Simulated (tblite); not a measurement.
# Geometry relaxation of CH$_{3}$

CH$_{3}$ (methyl radical), multiplicity 2, computed with GFN2-xTB geometry optimisation, gas phase (tblite 0.8.0).

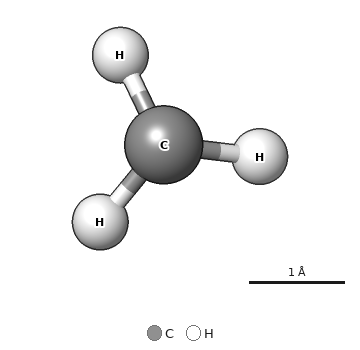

Fig. 1: The input geometry (ball-and-stick view, seen on its broad side).

Summary:

| quantity | value |
| --- | --- |
| outcome | converged |
| total energy | −96.9534 eV |
| hardware | 1 CPU thread, shared host |
| peak memory | 0.19 GiB |

Input:
```
{"job": {"kind": "relax", "xc": "GFN2-xTB", "basis": "xTB"}, "charge": 0, "multiplicity": 2}
C      0.027200     0.007900     0.267000
H      1.023800    -0.155000    -0.116000
H     -0.617000    -0.825100    -0.083400
H     -0.413600     0.981800    -0.113400
```

The first line tells a small driver script what to run in tblite; the rest is the geometry in Å.

Launched with:
```bash
OMP_NUM_THREADS=1 python <driver script> task.json out
```

Log:
```
step      E/eV     max force
  0     -96.61969    2.848
  1     -96.75562    1.707
  2     -96.84264    0.895
  3     -96.88923    0.699
  4     -96.94871    0.151
  5     -96.95093    0.171
  6     -96.95198    0.136
  7     -96.95319    0.037
  8     -96.95326    0.031
  9     -96.95332    0.023
 10     -96.95335    0.010
 11     -96.95336    0.002
```

Trajectory as extended XYZ (Å, eV, eV/Å), 12 frames, from step=0 to step=11:
```
4
Properties=species:S:1:pos:R:3:forces:R:3 step=0 energy=-96.61969
C     0.0272    0.0079    0.2670   -1.1590   0.4110  -2.5690
H     1.0238   -0.1550   -0.1160    0.1680   0.1860   0.6160
H    -0.6170   -0.8251   -0.0834    0.3300   0.5280   0.9030
H    -0.4136    0.9818   -0.1134    0.6600  -1.1240   1.0510
4
Properties=species:S:1:pos:R:3:forces:R:3 step=1 energy=-96.75562
C     0.0106    0.0138    0.2303   -0.0870   0.0020  -1.7050
H     1.0262   -0.1524   -0.1072    0.0060   0.1980   0.5540
H    -0.6123   -0.8176   -0.0705   -0.1140   0.0170   0.5630
H    -0.4041    0.9657   -0.0984    0.1960  -0.2170   0.5880
4
Properties=species:S:1:pos:R:3:forces:R:3 step=2 energy=-96.84264
C     0.0037    0.0154    0.1714    0.4220  -0.4280  -0.6630
H     1.0270   -0.1460   -0.0888    0.3210   0.0940   0.2860
H    -0.6143   -0.8151   -0.0508   -0.4610  -0.4660   0.2420
H    -0.3960    0.9552   -0.0774   -0.2830   0.8000   0.1350
4
Properties=species:S:1:pos:R:3:forces:R:3 step=3 energy=-96.88923
C     0.0053    0.0091    0.1297    0.2120  -0.1340  -0.3740
H     1.0342   -0.1414   -0.0750    0.4810   0.0070   0.1420
H    -0.6227   -0.8214   -0.0363   -0.4520  -0.5160   0.1340
H    -0.3964    0.9632   -0.0641   -0.2400   0.6430   0.0970
4
Properties=species:S:1:pos:R:3:forces:R:3 step=4 energy=-96.94871
C     0.0059    0.0011    0.0354   -0.0310  -0.0350  -0.1440
H     1.0625   -0.1330   -0.0449   -0.0120  -0.0430   0.0480
H    -0.6485   -0.8449   -0.0037    0.0740   0.0610   0.0480
H    -0.3994    0.9863   -0.0325   -0.0310   0.0160   0.0480
4
Properties=species:S:1:pos:R:3:forces:R:3 step=5 energy=-96.95093
C     0.0051   -0.0009    0.0133    0.0040   0.0450  -0.0820
H     1.0671   -0.1319   -0.0378   -0.1420  -0.0440   0.0300
H    -0.6517   -0.8477    0.0039    0.1260   0.1140   0.0230
H    -0.4000    0.9900   -0.0251    0.0130  -0.1150   0.0290
4
Properties=species:S:1:pos:R:3:forces:R:3 step=6 energy=-96.95198
C     0.0050   -0.0008    0.0050    0.0000   0.0450  -0.0530
H     1.0665   -0.1322   -0.0351   -0.1080  -0.0440   0.0200
H    -0.6510   -0.8469    0.0067    0.1030   0.0870   0.0140
H    -0.4001    0.9895   -0.0223    0.0050  -0.0870   0.0190
4
Properties=species:S:1:pos:R:3:forces:R:3 step=7 energy=-96.95319
C     0.0049    0.0003   -0.0093    0.0030   0.0250  -0.0060
H     1.0635   -0.1340   -0.0303    0.0000  -0.0370   0.0030
H    -0.6476   -0.8442    0.0113    0.0220  -0.0030   0.0020
H    -0.4004    0.9874   -0.0175   -0.0250   0.0140   0.0020
4
Properties=species:S:1:pos:R:3:forces:R:3 step=8 energy=-96.95326
C     0.0050    0.0008   -0.0120    0.0010   0.0150   0.0010
H     1.0633   -0.1347   -0.0294    0.0070  -0.0300   0.0000
H    -0.6469   -0.8440    0.0122    0.0150  -0.0050  -0.0010
H    -0.4009    0.9875   -0.0165   -0.0230   0.0200   0.0000
4
Properties=species:S:1:pos:R:3:forces:R:3 step=9 energy=-96.95332
C     0.0050    0.0015   -0.0136    0.0010   0.0070   0.0060
H     1.0631   -0.1361   -0.0288    0.0090  -0.0160  -0.0020
H    -0.6459   -0.8438    0.0128    0.0040  -0.0080  -0.0020
H    -0.4017    0.9879   -0.0160   -0.0150   0.0170  -0.0020
4
Properties=species:S:1:pos:R:3:forces:R:3 step=10 energy=-96.95335
C     0.0051    0.0022   -0.0132    0.0000   0.0000   0.0050
H     1.0631   -0.1373   -0.0290    0.0060  -0.0040  -0.0020
H    -0.6451   -0.8438    0.0126   -0.0010  -0.0050  -0.0020
H    -0.4026    0.9884   -0.0161   -0.0050   0.0090  -0.0020
4
Properties=species:S:1:pos:R:3:forces:R:3 step=11 energy=-96.95336
C     0.0051    0.0024   -0.0119    0.0000  -0.0010   0.0010
H     1.0631   -0.1377   -0.0294    0.0010   0.0000  -0.0010
H    -0.6449   -0.8439    0.0122   -0.0010  -0.0010   0.0000
H    -0.4029    0.9887   -0.0166    0.0000   0.0020   0.0000
```

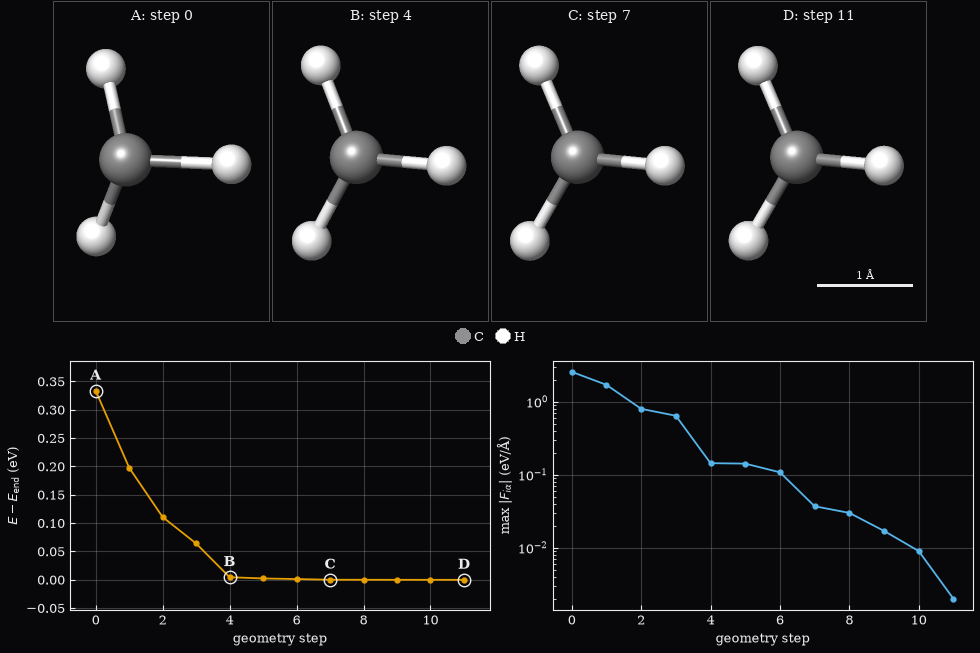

Fig. 2: Frames of the relaxation (ball-and-stick view, seen at a tilt) above the curves, on which the letters mark them (steps are counted from 0).

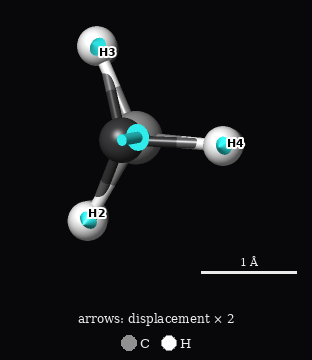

Fig. 3: Start (faint) and end (solid) with the displacements as teal arrows, magnified 2 times (ball-and-stick view, seen at a tilt). The two geometries are laid on each other by the best rigid fit. After 11 geometry steps the energy has fallen by 0.334 eV. The largest force component goes from 2.6 to 0.002 eV/Å. The atom that moves furthest after the best rigid fit is C1 (0.28 Å). By element the largest moves are C 0.28 Å, H 0.10 Å. Distances before and after: C1–H4 1.135 → 1.067 Å, C1–H3 1.110 → 1.067 Å, C1–H2 1.080 → 1.067 Å. Among the angles that change: H2–C1–H3 108.1° → 120.0°, H2–C1–H4 111.7° → 120.0°. (Atoms are counted from 1 in the order of the input.)

Time and hardware: the GFN2-xTB geometry optimisation behind this (4 atoms in its input) took 0.03 s of wall time on one thread of Arm Neoverse V1. The machine was shared with other jobs.
